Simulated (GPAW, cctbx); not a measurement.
## Al4H5: deformation density and structure factors from DFT

Question: by how much does bonding change the X-ray structure factors of Al4H5, how firmly does DFT give the change, and what does a routine refinement make of it?

The start was made by putting kin elements into a known structure type; the compound need not exist, or be stable, in this form. All numbers below are calculated.

## 1. Find the equilibrium geometry

The density hangs on the geometry, so cell and atoms are relaxed first, with the symmetry held. The cutoff is set higher than for the density because stress converges slowly with plane waves.

Settings: GPAW 26.7.0, PBE, 670 eV, 4×4×3 k-points (along the axes of the calculation cell), Fermi–Dirac width 0.05 eV, BFGS to 0.03 eV/Å.

```text
cell
1.0
     4.236000000    0.000000000    0.000000000
     0.000000000    4.236000000    0.000000000
     0.000000000    0.000000000    4.541000000
Al H
4 5
Direct
0.747500000 0.747500000 0.236600000
0.252500000 0.252500000 0.236600000
0.252500000 0.747500000 0.763400000
0.747500000 0.252500000 0.763400000
0.000000000 0.000000000 0.500000000
0.000000000 0.500000000 0.000000000
0.000000000 0.500000000 0.500000000
0.500000000 0.000000000 0.000000000
0.500000000 0.000000000 0.500000000
```

```console
$ OMP_NUM_THREADS=1 mpirun -n 4 gpaw python run.py > gpaw.log
```

```text
BFGS:    0      -28.679314        0.484850
BFGS:    1      -28.695516        0.430473
BFGS:    2      -28.772512        0.278795
BFGS:    3      -28.775434        0.267132
...
BFGS:   17      -28.834647        0.081254
BFGS:   18      -28.837619        0.051366
BFGS:   19      -28.838576        0.007576
cell  4.2653 4.2653 4.7804  90.00 90.00 90.00
volume 86.969 A^3, largest force 0.004 eV/A, largest stress 0.05 GPa
```

After 19 steps the volume has changed by +6.7 % and the energy by -0.159 eV; the largest stress left is 0.05 GPa. It took 2.3 min on 4 cores of Arm Neoverse N1 (shared host), peak memory 0.91 GiB.

Relaxed structure: P-42m (no. 111), a = 4.2653 Å, b = 4.2653 Å, c = 4.7804 Å, α = 90.00°, β = 90.00°, γ = 90.00°.

| atom | mult. | x | y | z |
| --- | --- | --- | --- | --- |
| Al1 | 4 | 0.7368 | 0.7368 | 0.2424 |
| H1 | 1 | 0 | 0 | 1/2 |
| H2 | 2 | 0 | 1/2 | 0 |
| H3 | 2 | 0 | 1/2 | 1/2 |

## 2. Density and charge transfer

X-rays see the whole electron density, so the PAW density is rebuilt with its core regions. Subtracting spherical free atoms from the same code cancels the cores and leaves the deformation density Δρ, the part due to bonding.

Settings: PBE, 550 eV, 5×5×4 k-points (along the axes of the calculation cell), Fermi–Dirac width 0.05 eV; primitive cell of 9 atoms.

```console
$ OMP_NUM_THREADS=1 mpirun -n 4 gpaw python run.py > gpaw.log
```

```text
|iter:   1|       0s |  -29.710125 | -0.24 |       |
|iter:   2|       1s |  -29.583028 | -2.52 | -0.76 |
|iter:   3|       2s |  -28.754973 | -1.71 | -0.78 |
...
|iter:   6|       4s |  -28.745064c| -5.67 | -2.76 |
|iter:   7|       5s |  -28.745087c| -6.38 | -3.21 |
|iter:   8|       6s |  -28.745088c| -8.08c| -4.15c|
```

```text
grid (48, 48, 54)  electrons 57.000  moved by bonding 1.200 e
deformation density beyond 0.5 A of the nuclei: max 0.112, min -0.073 e/A^3
atom        x       y       z   Voronoi charge  moment
Al1    0.7368  0.7368  0.2424      0.170       0.00
Al2    0.2632  0.2632  0.2424      0.170       0.00
Al3    0.2632  0.7368  0.7576      0.170       0.00
Al4    0.7368  0.2632  0.7576      0.170       0.00
H 5    0.0000  0.0000  0.5000     -0.131       0.00
H 6    0.0000  0.5000  0.0000     -0.152       0.00
H 7    0.0000  0.5000  0.5000     -0.122       0.00
H 8    0.5000  0.0000  0.0000     -0.152       0.00
H 9    0.5000  0.0000  0.5000     -0.122       0.00
mean inner potential of superposed free atoms 14.681 V
total magnetic moment 0.000 muB
```

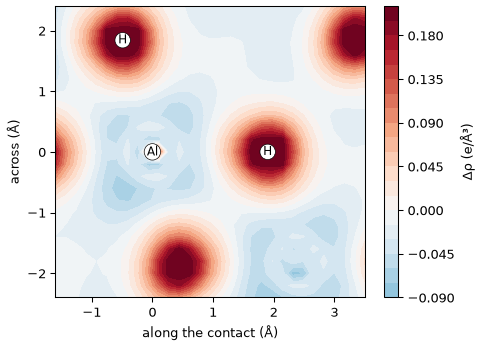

Deformation density in a plane through the shortest contact of the Al atom at the origin; red gains electrons, blue loses them.

H gains most (-0.14 e) and Al loses most (+0.17 e), in averages over each element's sites, as electronegativity suggests. Such charges fall far short of formal ones, since overlapping free atoms already put density on their neighbours. Along the shortest contact from the Al atom at the map's origin, Al–H at 1.90 Å, Δρ is 0.00 e/Å³ at the midpoint; the highest value on the line, +0.11, lies at the edge of the range, 0.5 Å from H, and is an atomic rather than a bond feature: little sits at the middle, as in a polar contact, whose build-up shifts to the more electronegative atom. At the midpoints of other shortest contacts it is -0.01 (H–H, 2.13 Å) and +0.06 (Al–Al, 2.86 Å) e/Å³. Point values carry grid noise of about 0.01 e/Å³. The run needed 8 iterations, 14 s.

## 3. Structure factors

The Fourier components of Δρ, added to those of the free atoms, give the static X-ray structure factors; the Mott–Bethe relation turns them into the Fourier components V of the potential that fast electrons feel.

```text
static structure factors of the conventional cell: F in electrons, V (Mott-Bethe) in volts
   h  k  l      d  |F| table  |F| free   |F| DFT   change   |V| free  |V| DFT  change %
   0  0  1  4.7804     1.273     1.358     1.326   -0.032     0.142    0.180     27.0
   1  0  0  4.2653     2.775     2.876     2.875   -0.001     0.420    0.421      0.3
   1  0  1  3.1826     0.849     0.730     0.832    0.101     0.254    0.199    -21.4
   1  1  0  3.0160     1.732     1.362     1.589    0.226     0.613    0.505    -17.7
   1  1  1  2.5508    36.597    36.630    36.397   -0.233     5.132    5.211      1.5
   0  0  2  2.3902    33.204    33.869    32.909   -0.961     3.883    4.172      7.4
   2  0  0  2.1327    31.803    32.424    31.257   -1.166     3.322    3.602      8.4
   1  0  2  2.0851     3.302     3.174     3.332    0.158     0.486    0.450     -7.4
   2  0  1  1.9476     1.996     1.872     2.026    0.154     0.314    0.283     -9.8
   2  1  0  1.9075     3.131     3.007     3.106    0.099     0.431    0.412     -4.4
   1  1  2  1.8733     3.429     3.292     3.460    0.168     0.538    0.476    -11.7
   2  1  1  1.7717     5.322     5.309     5.303   -0.006     0.549    0.547     -0.4
   0  0  3  1.5935     4.701     4.589     4.615    0.026     0.511    0.507     -0.7
   2  0  2  1.5913    31.812    31.227    31.664    0.437     3.313    3.255     -1.8
```

The largest X-ray change is -1.17 e on 200, 3.6 % of |F|. For electrons V goes as (Z − F)/g², so a change of F counts against Z − F, which is small at low angle and wherever the atoms' terms cancel: |V| of 001 moves by +27.0 % (0.14 to 0.18 V) against -2.4 % in |F|. The last three rows still change by up to 0.44 e; the table stops while the angles are still low. The tabulated Hartree–Fock atoms differ from the free DFT atoms by up to 0.66 e, so the choice of reference atom matters too.

## 4. Convergence

Cutoff and k-mesh: one is changed at a time, to find what the result needs.

| run | ΔF 200 (e) | ΔF 002 (e) | ΔF 111 (e) | q(H) (e) | moved (e) | time |
| --- | --- | --- | --- | --- | --- | --- |
| 550 eV 5×5×4 | -1.166 | -0.961 | -0.233 | -0.136 | 1.200 | 14 s |
| 250 eV 5×5×4 | -1.135 | -0.932 | -0.232 | -0.134 | 1.167 | 8 s |
| 350 eV 5×5×4 | -1.158 | -0.952 | -0.232 | -0.135 | 1.185 | 11 s |
| 750 eV 5×5×4 | -1.168 | -0.961 | -0.233 | -0.136 | 1.200 | 20 s |
| 550 eV 2×2×2 | -1.225 | -0.838 | -0.174 | -0.130 | 1.173 | 11 s |
| 550 eV 3×3×3 | -1.131 | -0.941 | -0.233 | -0.136 | 1.182 | 10 s |

Within 0.02 e of the base on all three: 350 eV 5×5×4 and 750 eV 5×5×4. The largest error, 0.123 e, comes with 550 eV 2×2×2. Times are from shared hosts.

## 5. What a spherical-atom refinement makes of it

Routine crystallography fits spherical atoms. To see the bias, intensities are simulated from tabulated atoms plus the DFT change ΔF, so that bonding alone can misfit (2906 reflections of the full sphere, merged to the counts below, to 0.5 Å, 0.5 % proportional noise plus counting noise, assumed isotropic U as listed, Δρ smeared by the mean U) and refined with cctbx over different ranges.

```
                    range  data      R1  GooF  U Al1 (true 0.0086)  U H1 (true 0.02)  U H2 (true 0.02)  U H3 (true 0.02)  largest shift (Å)  Δρ max, min (e/Å³)
                 all data   415  0.0073  1.47               0.0086            0.0061            0.0072            0.0063             0.0001         0.15, -0.11
 low resolution, d > 0.84    96  0.0077  2.39               0.0085            0.0013            0.0003            0.0011             0.0000         0.09, -0.08
     high order, d < 0.75   283  0.0072  0.95               0.0086            0.0207            0.0173            0.0097             0.0002         0.04, -0.04
occupancies free, d > 0.7   158  0.0055  1.56               0.0086            0.0144            0.0182            0.0167             0.0001         0.08, -0.07
```

With all data GooF is 1.47, so the misfit of spherical atoms stands above the noise; the top residual peak lies 0.40 Å from H and 1.79 Å from Al. U of H2 is off by -98 % at low resolution and by -14 % from high-order data, where mostly the cores scatter (GooF 0.95). With Al1 held at 1 and the scale free, the other occupancies refine to H1 1.219(0.043), H2 1.234(0.037) and H3 1.177(0.033), on sites that are all full: they absorb part of the misfit, and only ratios to the fixed site mean anything.

## 6. Answer

Bonding moves 1.20 e in the primitive cell of Al4H5 and changes the structure factors of the conventional cell in the table above by at most 1.17 e (200, 3.6 %), and among reflections above 2 % of the strongest by up to 16.6 % (110). The shortest bond, Al–H, has Δρ = 0.00 e/Å³ at its midpoint, low for a shared bond; with the charge transfer this is a polar contact. Within 0.02 e of the base on all three: 350 eV 5×5×4 and 750 eV 5×5×4. The largest error, 0.123 e, comes with 550 eV 2×2×2. With all data GooF is 1.47, so the misfit of spherical atoms stands above the noise. Limits: static density, frozen cores, no spin–orbit coupling.

[Outputs are excerpts: Python notices, other lines and further rows are left out; steps that failed or that the build refused (PBEsol, TPSS) are not shown.]

[Logs are printed without paths, hosts, clocks, repeated set-up lines and the standing remarks that a program may print on its own settings, such as how far it seeks lower states.]
